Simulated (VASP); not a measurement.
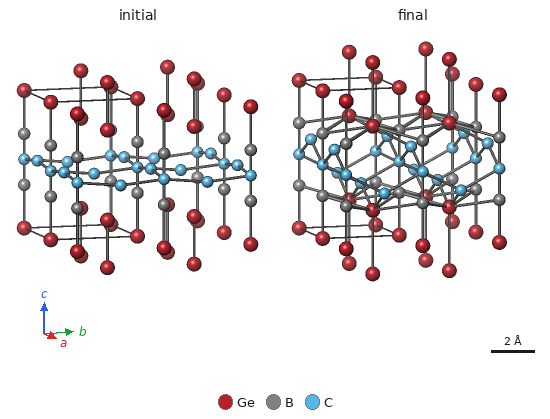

The structure of a crystal of Ge$_{3}$B$_{2}$C$_{3}$ (a generated structure, set up in P-4m2) before (left) and after (right) a relaxation, at one scale.

A ball-and-stick model of the cell of the calculation, repeated 2 × 2 × 1 with one cell outlined, seen slightly off an axis.

The run lets cell and atoms move.

Method: VASP, Kohn-Sham DFT of a periodic cell, PBE, VASP PAW PBE potentials, recommended.

Input
```
PREC     = Normal         # precision mode
ENCUT    = 520            # plane-wave cutoff, eV
EDIFF    = 1E-4           # SCF threshold, eV
ISMEAR   = 0              # smearing method
SIGMA    = 0.15           # smearing width, eV
LREAL    = F              # projectors in reciprocal space
LASPH    = T              # aspherical terms in the spheres
NELM     = 60             # most SCF steps
ALGO     = Fast           # electronic algorithm
ISIF     = 3              # what is computed and relaxed
LWAVE    = F              # write WAVECAR
LCHARG   = F              # write CHGCAR
GGA      = PE             # functional
IBRION   = 2              # ionic algorithm
NSW      = 24             # ionic steps
EDIFFG   = -0.08          # ionic threshold
```

Command:
```bash
cat potpaw_PBE.64/Ge_d/POTCAR potpaw_PBE.64/B/POTCAR potpaw_PBE.64/C/POTCAR > POTCAR
mpirun -np 1 vasp_std > vasp.out
```

### Describe what moved and what it gained.

The relaxation stopped without meeting its thresholds, so the last structure isn't shown to be converged. After 23 geometry steps the energy has fallen by 832 meV per atom. The largest force component goes from 16 to 0.53 eV/Å. The pressure goes from 8.87 to −1.29 GPa. The largest moves relative to the cell, 0.73 Å, are those of C atoms. By element the largest moves are C 0.73 Å, Ge 0.30 Å, B 0.18 Å. The volume changes by −16.2 %, with a = b 4.286 → 3.787 Å (−11.6 %), c 6.564 → 7.043 Å (+7.3 %). Some distances before and after: Ge–Ge 2.269 → 3.036 Å, C–Ge 2.887 → 2.162 Å, B–Ge 3.170 → 2.727 Å, B–C 2.367 → 1.966 Å. New near contacts form, among them: C–Ge (2.89 → 2.16 Å). The space group stays P-4m2 (No. 115). At step 1 the optimiser overshot: the energy rose above the start, and later steps came back. The volume changes by over a tenth within one run on a fixed set of plane waves, so the end point should be relaxed again from the new cell.

Limits of the set-up: without a dispersion correction the spacing of layers or molecules that only dispersion holds together is unreliable.

Time and hardware: the PBE cell relaxation behind this (8 atoms in its input) lasted 4.6 min of wall time on one MPI rank of AMD EPYC 9R45 (Zen 5). The host was shared with other jobs, which can slow a run.
